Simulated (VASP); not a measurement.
# MgI2: band edges, masses and strain, part 5 of 8

Wanted: where the band edges of MgI2 lie, how heavy the carriers are and how strain moves the gap. The cell is generated by rule, not measured, and may not be a known phase.

VASP 6.6.1, plane waves and PAW; the level of theory is named at each step.

So far, least gap on mesh and path (eV): step 3 (bands on a dense mesh, PBE) 0.342; step 5 (bands with spin-orbit coupling, PBE, spin-orbit coupling) 0.356.

### Step 7. Dielectric tensor, Born charges and zone-centre modes (continued)

Level of this step: PBE; plane waves and PAW (Mg, I); invented cell (VASP).

OUTCAR, selected parts (step 7):

```text
   k-points           NKPTS =     47   k-points in BZ     NKDIM =     47   number of bands    NBANDS=     14

   NELECT =      16.0000    total number of electrons

  Total        5.3207368      5.3207368      5.3207368      0.0000000      0.0000000      0.0000000
  in kB       98.8547159     98.8547159     98.8547159      0.0000000      0.0000000      0.0000000
  external PRESSURE =      98.8547159 kB  Pullay stress =       0.0000000 kB

 POSITION                                       TOTAL-FORCE (eV/Angst)
 -----------------------------------------------------------------------------------
      0.00000      0.00000      0.00000         0.000000     -0.000000      0.000000
      1.75330      1.75330      1.75330        -0.000000     -0.000000     -0.000000
      5.25989      5.25989      5.25989         0.000000      0.000000      0.000000
 -----------------------------------------------------------------------------------
    total drift:                               -0.000000     -0.000000      0.000000

 MACROSCOPIC STATIC DIELECTRIC TENSOR (including local field effects in DFT)
 ------------------------------------------------------
           5.585800     0.000000    -0.000000
          -0.000000     5.585800    -0.000000
           0.000000     0.000000     5.585800
 ------------------------------------------------------

 PIEZOELECTRIC TENSOR (including local field effects)  for field in x, y, z        (C/m^2)
          XX          YY          ZZ          XY          YZ          ZX
  --------------------------------------------------------------------------------
  x     0.00000     0.00000     0.00000     0.00000     0.00000     0.00000
  y     0.00000     0.00000     0.00000     0.00000     0.00000     0.00000
  z     0.00000     0.00000     0.00000     0.00000     0.00000     0.00000

 BORN EFFECTIVE CHARGES (including local field effects) (in |e|, cummulative output)
 ---------------------------------------------------------------------------------
 ion    1
    1     2.72178     0.00000     0.00000
    2     0.00000     2.72178     0.00000
    3     0.00000     0.00000     2.72178
 ion    2
    1    -1.36089     0.00000     0.00000
    2     0.00000    -1.36089     0.00000
    3     0.00000     0.00000    -1.36089
 ion    3
    1    -1.36089     0.00000     0.00000
    2     0.00000    -1.36089     0.00000
    3     0.00000     0.00000    -1.36089

 Eigenvectors and eigenvalues of the dynamical matrix
 ----------------------------------------------------

   1 f  =    4.342520 THz    27.284859 2PiTHz  144.850881 cm-1    17.959212 meV
             X         Y         Z           dx          dy          dz
      0.000000  0.000000  0.000000    -0.000000   -0.000000   -0.955255
      1.753295  1.753295  1.753295     0.000000    0.000000    0.209150
      5.259885  5.259885  5.259885    -0.000000   -0.000000    0.209150

   2 f  =    4.342520 THz    27.284859 2PiTHz  144.850881 cm-1    17.959212 meV
             X         Y         Z           dx          dy          dz
      0.000000  0.000000  0.000000     0.798683   -0.524040   -0.000000
      1.753295  1.753295  1.753295    -0.174869    0.114737    0.000000
      5.259885  5.259885  5.259885    -0.174869    0.114737    0.000000

   3 f  =    4.342520 THz    27.284859 2PiTHz  144.850881 cm-1    17.959212 meV
             X         Y         Z           dx          dy          dz
      0.000000  0.000000  0.000000     0.524040    0.798683   -0.000000
      1.753295  1.753295  1.753295    -0.114737   -0.174869   -0.000000
      5.259885  5.259885  5.259885    -0.114737   -0.174869    0.000000

   4 f  =    3.183077 THz    19.999861 2PiTHz  106.176013 cm-1    13.164142 meV
             X         Y         Z           dx          dy          dz
      0.000000  0.000000  0.000000     0.000000   -0.000000    0.000000
      1.753295  1.753295  1.753295    -0.122578   -0.040064   -0.695248
      5.259885  5.259885  5.259885     0.122578    0.040064    0.695248

   5 f  =    3.183077 THz    19.999861 2PiTHz  106.176013 cm-1    13.164142 meV
             X         Y         Z           dx          dy          dz
      0.000000  0.000000  0.000000     0.000000    0.000000   -0.000000
      1.753295  1.753295  1.753295    -0.089734   -0.699142    0.056110
      5.259885  5.259885  5.259885     0.089734    0.699142   -0.056110

   6 f  =    3.183077 THz    19.999861 2PiTHz  106.176013 cm-1    13.164142 meV
             X         Y         Z           dx          dy          dz
      0.000000  0.000000  0.000000     0.000000   -0.000000   -0.000000
      1.753295  1.753295  1.753295    -0.690596    0.097956    0.116113
      5.259885  5.259885  5.259885     0.690596   -0.097956   -0.116113

   7 f/i=    0.000729 THz     0.004583 2PiTHz    0.024333 cm-1     0.003017 meV
             X         Y         Z           dx          dy          dz
      0.000000  0.000000  0.000000     0.024936   -0.110649   -0.273171
      1.753295  1.753295  1.753295     0.056945   -0.252685   -0.623830
      5.259885  5.259885  5.259885     0.056945   -0.252685   -0.623830

   8 f/i=    0.000729 THz     0.004583 2PiTHz    0.024333 cm-1     0.003017 meV
             X         Y         Z           dx          dy          dz
      0.000000  0.000000  0.000000    -0.212212   -0.196985    0.060418
      1.753295  1.753295  1.753295    -0.484621   -0.449847    0.137975
      5.259885  5.259885  5.259885    -0.484621   -0.449847    0.137975

   9 f/i=    0.000729 THz     0.004583 2PiTHz    0.024333 cm-1     0.003017 meV
             X         Y         Z           dx          dy          dz
      0.000000  0.000000  0.000000     0.204528   -0.190896    0.095993
      1.753295  1.753295  1.753295     0.467072   -0.435941    0.219215
      5.259885  5.259885  5.259885     0.467072   -0.435941    0.219215

 MACROSCOPIC STATIC DIELECTRIC TENSOR IONIC CONTRIBUTION
 ------------------------------------------------------
           9.080256    -0.000000     0.000000
          -0.000000     9.080256     0.000000
           0.000000     0.000000     9.080256
 ------------------------------------------------------

 ELASTIC MODULI CONTR FROM IONIC RELAXATION (kBar)
 Direction    XX          YY          ZZ          XY          YZ          ZX
 --------------------------------------------------------------------------------
 XX           0.0000      0.0000      0.0000      0.0000      0.0000      0.0000
 YY           0.0000      0.0000      0.0000      0.0000      0.0000      0.0000
 ZZ           0.0000      0.0000      0.0000      0.0000      0.0000      0.0000
 XY           0.0000      0.0000      0.0000     -1.6296     -0.0000     -0.0000
 YZ           0.0000      0.0000      0.0000     -0.0000     -1.6296      0.0000
 ZX           0.0000      0.0000      0.0000     -0.0000      0.0000     -1.6296
 --------------------------------------------------------------------------------

 PIEZOELECTRIC TENSOR IONIC CONTR  for field in x, y, z        (C/m^2)
          XX          YY          ZZ          XY          YZ          ZX
  --------------------------------------------------------------------------------
  x     0.00000     0.00000     0.00000     0.00000    -0.00000     0.00000
  y     0.00000     0.00000     0.00000    -0.00000     0.00000     0.00000
  z     0.00000     0.00000     0.00000     0.00000    -0.00000    -0.00000

[... 7 parts as in an earlier step ...]

[... 3 further parts left out ...]
```

Energies printed during the response cycles are not total energies of the cell. With a direct gap this small, the dielectric response converges slowly with the mesh, so tensor and charges are uncertain; a mesh that holds the point of the least gap tends to give too large a tensor.

Numbers from this step:

```
bands                          : 14
irreducible k-points           : 47
pressure of the cell           : 9.885 GPa
largest force of the cell      : 0 eV/Å
Fermi energy                   : 5.858 eV
gap on the k-mesh              : 0.3422 eV
least direct gap on the k-mesh : 0.3422 eV
```

Electronic dielectric tensor with local fields:

```
5.59 0.00 0.00
0.00 5.59 0.00
0.00 0.00 5.59
```

Ionic part of the static dielectric tensor:

```
9.08 0.00 0.00
0.00 9.08 0.00
0.00 0.00 9.08
```

Born effective charge (e), principal values of the symmetric part by kind of site:

| atom | atoms with these values | low | middle | high | mean |
| --- | --- | --- | --- | --- | --- |
| Mg1 | 1 | 2.72 | 2.72 | 2.72 | 2.72 |
| I2 | 2 | -1.36 | -1.36 | -1.36 | -1.36 |

In full for Mg1:

```
2.72 0.00 0.00
0.00 2.72 0.00
0.00 0.00 2.72
```

Lines of the infrared spectrum (strongest = 100):

| position (cm⁻¹) | lines merged | squared mode dipole, relative |
| --- | --- | --- |
| 106 | 3 | 0.0 |
| 145 | 3 | 100 |

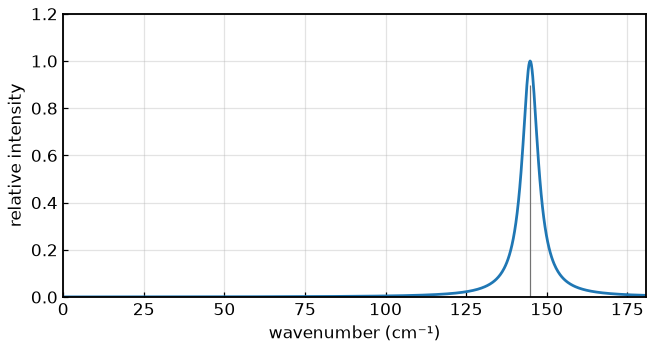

The infrared spectrum, broadened with Lorentzians of width 6 cm⁻¹; bars mark the lines.

Transverse limit, no LO-TO splitting. The modes at Γ (shares of kinetic energy by element, %):

| mode | frequency (cm⁻¹) | symmetry | IR | Mg % | I % |
| --- | --- | --- | --- | --- | --- |
| 1 | 0.0 | acoustic | 9.5e-9 | 9 | 91 |
| 2 | 0.0 | acoustic | 9.4e-9 | 9 | 91 |
| 3 | 0.0 | acoustic | 9.5e-9 | 9 | 91 |
| 4 | 106.2 | T2g | 0 | 0 | 100 |
| 5 | 106.2 | T2g | 0 | 0 | 100 |
| 6 | 106.2 | T2g | 0 | 0 | 100 |
| 7 | 144.9 | T1u | 0.33 | 91 | 9 |
| 8 | 144.9 | T1u | 0.33 | 91 | 9 |
| 9 | 144.9 | T1u | 0.33 | 91 | 9 |

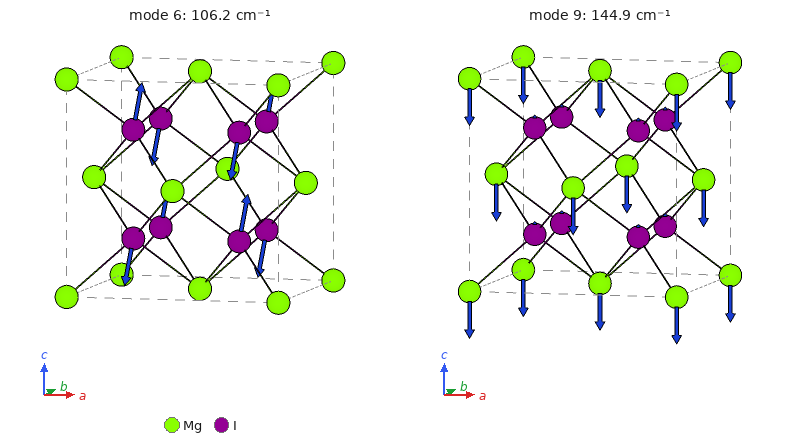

Displacement patterns of modes 6 and 9 at Γ; arrows are exaggerated. Some periodic images of atoms are drawn too.

### Step 8. Bands on the mesh of the strain series

The unstrained gap is taken on the mesh of the strained cells, so that mesh errors cancel.

Input file INCAR:

```
SYSTEM = MgI2
PREC = Accurate
ENCUT = 400
EDIFF = 1E-06
NELM = 100
ISMEAR = 0
SIGMA = 0.02
LREAL = .FALSE.
ALGO = Normal
GGA = PE
NBANDS = 21
LORBIT = 11
LWAVE = .FALSE.
LCHARG = .FALSE.
KPAR = 4
ISIF = 2
```

Input file POSCAR:

```
MgI2
1.0
    0.0000000000      3.5065900000      3.5065900000
    3.5065900000      0.0000000000      3.5065900000
    3.5065900000      3.5065900000      0.0000000000
Mg I
1 2
Direct
    0.0000000000      0.0000000000      0.0000000000
    0.2500000000      0.2500000000      0.2500000000
    0.7500000000      0.7500000000      0.7500000000
```

Input file KPOINTS:

```
Automatic mesh
0
Gamma
8 8 8
0 0 0
```

Input file KPOINTS_OPT:

```
Line mode
16
Line-mode
Reciprocal
  0.00000000   0.00000000   0.00000000 GAMMA
  0.50000000   0.00000000   0.50000000 X

  0.50000000   0.00000000   0.50000000 X
  0.50000000   0.25000000   0.75000000 W

  0.50000000   0.25000000   0.75000000 W
  0.37500000   0.37500000   0.75000000 K

  0.37500000   0.37500000   0.75000000 K
  0.00000000   0.00000000   0.00000000 GAMMA

  0.00000000   0.00000000   0.00000000 GAMMA
  0.50000000   0.50000000   0.50000000 L

  0.50000000   0.50000000   0.50000000 L
  0.62500000   0.25000000   0.62500000 U

  0.62500000   0.25000000   0.62500000 U
  0.50000000   0.25000000   0.75000000 W

  0.50000000   0.25000000   0.75000000 W
  0.50000000   0.50000000   0.50000000 L

  0.50000000   0.50000000   0.50000000 L
  0.37500000   0.37500000   0.75000000 K

  0.62500000   0.25000000   0.62500000 U
  0.50000000   0.00000000   0.50000000 X
```

PAW data sets: Mg and I (PBE family, release 64).

The run is started by

```
$ mpirun -np 4 vasp_std
```

Output:

```text
[... set-up lines as in an earlier step ...]
 entering main loop
       N       E                     dE             d eps       ncg     rms          rms(c)
DAV:   1     0.618650314169E+02    0.61865E+02   -0.48999E+03  1242   0.495E+02
DAV:   2    -0.174692965034E+01   -0.63612E+02   -0.57461E+02  1553   0.100E+02
DAV:   3    -0.610668574851E+01   -0.43598E+01   -0.43251E+01  1557   0.276E+01
DAV:   4    -0.618242070337E+01   -0.75735E-01   -0.75725E-01  1672   0.413E+00
DAV:   5    -0.618323862086E+01   -0.81792E-03   -0.81791E-03  1542   0.360E-01    0.700E+00
DAV:   6    -0.594152847214E+01    0.24171E+00   -0.12613E-01  1371   0.153E+00    0.440E+00
DAV:   7    -0.588798142368E+01    0.53547E-01   -0.14606E-01  1396   0.158E+00    0.111E+00
DAV:   8    -0.588652948294E+01    0.14519E-02   -0.14552E-02  1353   0.523E-01    0.250E-01
DAV:   9    -0.588655184926E+01   -0.22366E-04   -0.63424E-04  1476   0.136E-01    0.714E-02
DAV:  10    -0.588657894946E+01   -0.27100E-04   -0.69206E-05  1363   0.394E-02    0.197E-02
DAV:  11    -0.588660452678E+01   -0.25577E-04   -0.32421E-05  1358   0.243E-02    0.272E-02
DAV:  12    -0.588660381700E+01    0.70978E-06   -0.28770E-06  1480   0.712E-03
   1 F= -.58866038E+01 E0= -.58866038E+01  d E =-.165563E-19
 Start KPOINTS_OPT (optional k-point list driver)
k-point batch [1-29\160]
       N       E                     dE             ncg
DAV:   1     0.194964838893E+04   -0.70890E+04     1218
DAV:   2     0.199072084735E+03   -0.17506E+04     1569
DAV:   3     0.730374755934E+02   -0.12603E+03     1507
DAV:   4     0.709513586992E+02   -0.20861E+01     1569
DAV:   5     0.709265167622E+02   -0.24842E-01     1529
DAV:   6     0.709254586280E+02   -0.10581E-02     1603
DAV:   7     0.709254427509E+02   -0.15877E-04     1419
DAV:   8     0.709254419783E+02   -0.77261E-06     1021
[...]
k-point batch [146-160\160]
       N       E                     dE             ncg
DAV:   1     0.645499346690E+04   -0.50209E+04      630
DAV:   2     0.555890005688E+04   -0.89609E+03      804
DAV:   3     0.549239864771E+04   -0.66501E+02      766
DAV:   4     0.549132587408E+04   -0.10728E+01      798
DAV:   5     0.549131571429E+04   -0.10160E-01      761
DAV:   6     0.549131529894E+04   -0.41535E-03      853
DAV:   7     0.549131528504E+04   -0.13899E-04      681
DAV:   8     0.549131528434E+04   -0.70415E-06      534
```

Wall time 41 s (4 MPI ranks of AMD EPYC 7R43, shared host); peak memory 0.74 GiB; 2.7 min of CPU time.

From OUTCAR (step 8):

```text
   k-points           NKPTS =     29   k-points in BZ     NKDIM =     29   number of bands    NBANDS=     21

   NELECT =      16.0000    total number of electrons

 E-fermi :   5.8613

 k-point     2 :       0.1250    0.0000    0.0000
  band No.  band energies     occupation
    ...
      4       1.6438      2.00000
      5       1.6438      2.00000
      6       3.6425      2.00000
      7       3.8872      2.00000
      8       3.8872      2.00000
      9       7.3137      0.00000
     10       8.2659      0.00000
     11       8.2659      0.00000
     12       8.3171      0.00000
     13      10.5225      0.00000
    ...

  Total        5.3220758      5.3220758      5.3220758      0.0000000     -0.0000000      0.0000000
  in kB       98.8795930     98.8795930     98.8795930      0.0000000     -0.0000000      0.0000000
  external PRESSURE =      98.8795930 kB  Pullay stress =       0.0000000 kB

 POSITION                                       TOTAL-FORCE (eV/Angst)
 -----------------------------------------------------------------------------------
      0.00000      0.00000      0.00000        -0.000000     -0.000000      0.000000
      1.75330      1.75330      1.75330        -0.000000      0.000000     -0.000000
      5.25989      5.25989      5.25989         0.000000     -0.000000      0.000000
 -----------------------------------------------------------------------------------
    total drift:                               -0.000000     -0.000000      0.000000

  FREE ENERGIE OF THE ION-ELECTRON SYSTEM (eV)
  ---------------------------------------------------
  free  energy   TOTEN  =        -5.8866038170 eV

  energy  without entropy=       -5.8866038170  energy(sigma->0) =       -5.88660382

[... 9 parts as in an earlier step ...]

[... 7 further parts left out ...]
```

This step gave:

```
SCF cycles                        : 12
bands                             : 21
irreducible k-points              : 29
free energy (TOTEN)               : -5.887 eV
Fermi energy                      : 5.861 eV
pressure                          : 9.888 GPa
least gap on mesh and path        : 0.3420 eV
least direct gap on mesh and path : 0.3421 eV
valence top at k                  : 0.5, 0, 0.5
least direct gap at k             : 0.5, 0, 0.5
```

The electronic bands at the labelled points (eV, zero at the valence-band top; v1 is the highest filled band, c1 the lowest empty one):

| point | v4 | v3 | v2 | v1 | c1 | c2 | c3 | c4 |
| --- | --- | --- | --- | --- | --- | --- | --- | --- |
| Γ | -4.13 | -1.64 | -1.64 | -1.64 | 1.02 | 2.33 | 2.33 | 2.33 |
| X | -5.16 | -0.76 | -0.76 | 0.00 | 0.34 | 4.34 | 6.25 | 6.60 |
| W | -3.39 | -3.39 | -0.51 | -0.30 | 1.74 | 3.27 | 5.62 | 5.62 |
| K | -4.83 | -1.72 | -1.54 | -0.25 | 1.36 | 4.58 | 5.16 | 5.74 |
| Γ | -4.13 | -1.64 | -1.64 | -1.64 | 1.02 | 2.33 | 2.33 | 2.33 |
| L | -3.55 | -3.44 | -3.27 | -3.27 | 3.11 | 4.94 | 4.94 | 5.68 |
| U | -4.83 | -1.72 | -1.54 | -0.25 | 1.36 | 4.58 | 5.16 | 5.74 |
| W | -3.39 | -3.39 | -0.51 | -0.30 | 1.74 | 3.27 | 5.62 | 5.62 |
| L | -3.55 | -3.44 | -3.27 | -3.27 | 3.11 | 4.94 | 4.94 | 5.68 |
| K | -4.83 | -1.72 | -1.54 | -0.25 | 1.36 | 4.58 | 5.16 | 5.74 |
| jump to U | -4.83 | -1.72 | -1.54 | -0.25 | 1.36 | 4.58 | 5.16 | 5.74 |
| X | -5.16 | -0.76 | -0.76 | 0.00 | 0.34 | 4.34 | 6.25 | 6.60 |

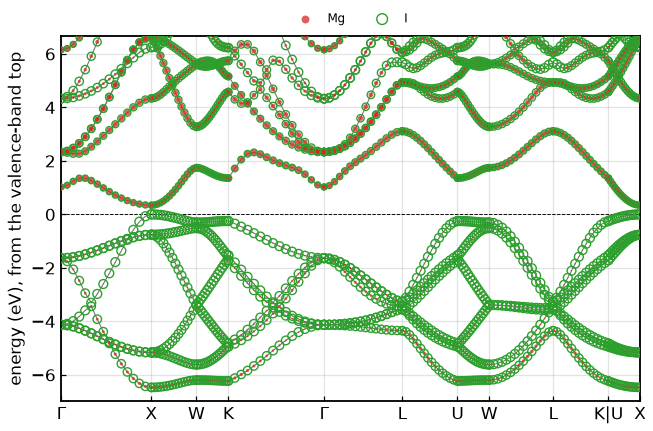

Electronic bands along the path; dots are coloured as in the legend, and their area grows with the weight.

On this path the gap is direct, 0.34 eV, with the valence top at X and the conduction bottom at X.

### Step 9. Strained cell, atoms relaxed, strain hydrostatic -0.5 %

Strain can move atoms inside the cell where symmetry leaves them free, so a relaxation comes before the gap is read.

Edit INCAR of step 8 so:

```diff
@@ -10,3 +10,3 @@
 GGA = PE
-NBANDS = 21
+NBANDS = 14
 LORBIT = 11
@@ -15,2 +15,5 @@
 KPAR = 4
+IBRION = 2
+NSW = 30
 ISIF = 2
+EDIFFG = -0.003
```

Input file POSCAR:

```
MgI2
1.0
    0.0000000000      3.4890570500      3.4890570500
    3.4890570500      0.0000000000      3.4890570500
    3.4890570500      3.4890570500      0.0000000000
Mg I
1 2
Direct
    0.0000000000      0.0000000000      0.0000000000
    0.2500000000      0.2500000000      0.2500000000
    0.7500000000      0.7500000000      0.7500000000
```

KPOINTS is that of step 8.

The run is started by

```
$ mpirun -np 4 vasp_std
```

Output:

```text
[... set-up lines as in an earlier step ...]
 entering main loop
       N       E                     dE             d eps       ncg     rms          rms(c)
DAV:   1     0.682891145340E+02    0.68289E+02   -0.52260E+03   820   0.744E+02
DAV:   2    -0.115143250504E+01   -0.69441E+02   -0.63890E+02  1044   0.131E+02
DAV:   3    -0.600110172256E+01   -0.48497E+01   -0.48251E+01  1030   0.402E+01
DAV:   4    -0.609055496474E+01   -0.89453E-01   -0.89444E-01  1188   0.650E+00
DAV:   5    -0.609110312302E+01   -0.54816E-03   -0.54816E-03  1028   0.457E-01    0.725E+00
DAV:   6    -0.585624002830E+01    0.23486E+00   -0.19976E-01   950   0.228E+00    0.457E+00
DAV:   7    -0.580424054926E+01    0.51999E-01   -0.20215E-01  1016   0.230E+00    0.112E+00
DAV:   8    -0.580277471604E+01    0.14658E-02   -0.17030E-02   908   0.728E-01    0.151E-01
DAV:   9    -0.580275835068E+01    0.16365E-04   -0.82039E-04  1052   0.188E-01    0.479E-02
DAV:  10    -0.580280436677E+01   -0.46016E-04   -0.55585E-05   946   0.480E-02    0.148E-02
DAV:  11    -0.580283250839E+01   -0.28142E-04   -0.35809E-05   926   0.352E-02    0.194E-02
DAV:  12    -0.580283255819E+01   -0.49803E-07   -0.28395E-06  1008   0.953E-03
   1 F= -.58028326E+01 E0= -.58028326E+01  d E =-.580283E+01
 curvature:   0.00 expect dE= 0.000E+00 dE for cont linesearch  0.000E+00
 trial: gam= 0.00000 g(F)=  0.318E-46 g(S)=  0.000E+00 ort = 0.000E+00 (trialstep = 0.100E+01)
 search vector abs. value=  0.100E-09
 reached required accuracy - stopping structural energy minimisation
```

Wall time 11 s (4 MPI ranks); peak memory 0.62 GiB.

OUTCAR, selected parts (step 9):

```text
   ENCUT  =  400.0 eV  29.40 Ry    5.42 a.u.   8.05  8.05  8.05*2*pi/ulx,y,z

   NELECT =      16.0000    total number of electrons

 E-fermi :   6.0549

 k-point     1 :       0.0000    0.0000    0.0000
  band No.  band energies     occupation
    ...
      4       1.7186      2.00000
      5       1.7186      2.00000
      6       4.2652      2.00000
      7       4.2652      2.00000
      8       4.2652      2.00000
      9       7.0094      0.00000
     10       8.2088      0.00000
     11       8.2088      0.00000
     12       8.2088      0.00000
     13      10.1979      0.00000
    ...

  Total        5.8094814      5.8094814      5.8094814      0.0000000      0.0000000      0.0000000
  in kB      109.5705253    109.5705253    109.5705253      0.0000000      0.0000000      0.0000000
  external PRESSURE =     109.5705253 kB  Pullay stress =       0.0000000 kB

 POSITION                                       TOTAL-FORCE (eV/Angst)
 -----------------------------------------------------------------------------------
      0.00000      0.00000      0.00000        -0.000000     -0.000000     -0.000000
      1.74453      1.74453      1.74453        -0.000000     -0.000000      0.000000
      5.23359      5.23359      5.23359         0.000000      0.000000     -0.000000
 -----------------------------------------------------------------------------------
    total drift:                               -0.000000     -0.000000      0.000000

  FREE ENERGIE OF THE ION-ELECTRON SYSTEM (eV)
  ---------------------------------------------------
  free  energy   TOTEN  =        -5.8028325582 eV

  energy  without entropy=       -5.8028325582  energy(sigma->0) =       -5.80283256

[... 5 parts as in an earlier step ...]

[... 12 further parts left out ...]
```

The forces vanish from the start, and no atom moves.

This step gave:

- bands: 14
- free energy (TOTEN): -5.803 eV
- Fermi energy: 6.055 eV
- pressure: 10.96 GPa
- valence top at k: 0.5, 0.5, 0
- least direct gap at k: 0.5, 0.5, 0
- gap on the k-mesh: 0.2690 eV
- least direct gap on the k-mesh: 0.2690 eV

(Continued in part 6 of 8.)

[Lines on the potential files, build, host, timing and source positions are cut from VASP's logs without a mark.]

[Logs are printed without paths, hosts, clocks, repeated set-up lines and the standing remarks that a program may print on its own settings, such as how far it seeks lower states.]

[Hosts, paths, dates, database ids (printed as entryN), source tags and the programs' standing remarks are cut or masked in the printed files.]

[In band tables of VASP the shares of atoms and orbitals are scaled to a sum of 1 inside the atoms' spheres.]
